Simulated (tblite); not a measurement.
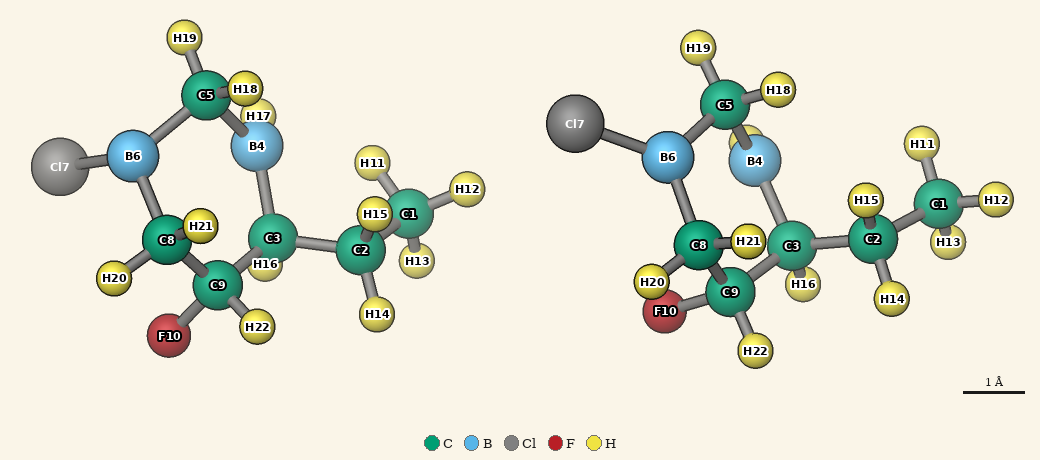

Two geometries of C₆H₁₂B₂ClF, drawn at one scale. One is the start of a relaxation, the other its converged end. The picture is a ball-and-stick view, seen at a tilt.

Method: tblite, GFN2-xTB geometry optimisation, gas phase. 

Q: Which geometry has the lower energy?

A: The right one is the relaxed one. The energy falls by 33.6 kcal/mol in 131 geometry steps. Cl7 moves most after the best rigid fit: 2.15 Å. By element the largest moves are Cl 2.15 Å, H 0.91 Å, B 0.71 Å, F 0.66 Å, C 0.52 Å. Some distances before and after: B6–Cl7 1.856 → 1.702 Å, C8–C9 1.482 → 1.534 Å, B4–C5 1.617 → 1.571 Å, C2–C3 1.494 → 1.539 Å. Among the angles between lasting bonds that change: B4–C3–C9 117.2° → 109.4°, C5–B6–Cl7 114.1° → 121.7°, H18–C5–H19 114.6° → 107.1°. Groups turn about C3–C9 by about 45°, C1–C2 by about 25°, C3–B4 by about 25°.

The GFN2-xTB geometry optimisation behind this (22 atoms in its input) needed 2.1 s on one thread of Arm Neoverse N1, with a peak memory of 0.18 GiB. The host was shared with other jobs, which can slow a run.
